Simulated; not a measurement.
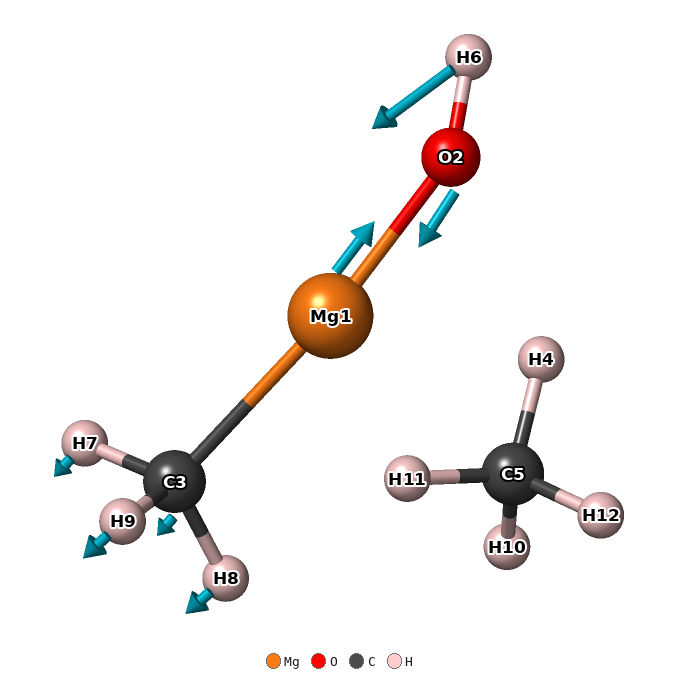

The arrows show one normal mode. Harmonic vibrations computed with RKS PBE0-D4/def2-TZVP at a stationary point of the same level.

Q: At what wavenumber does it lie?

A: 782 cm⁻¹; it is mode 14 of 30 counted from the lowest.

Run time: the PBE0-D4/def2-TZVP vibrational analysis behind this (12 atoms in its input) needed 87 s of wall time on 4 threads (processor not recorded). The program was a development build.
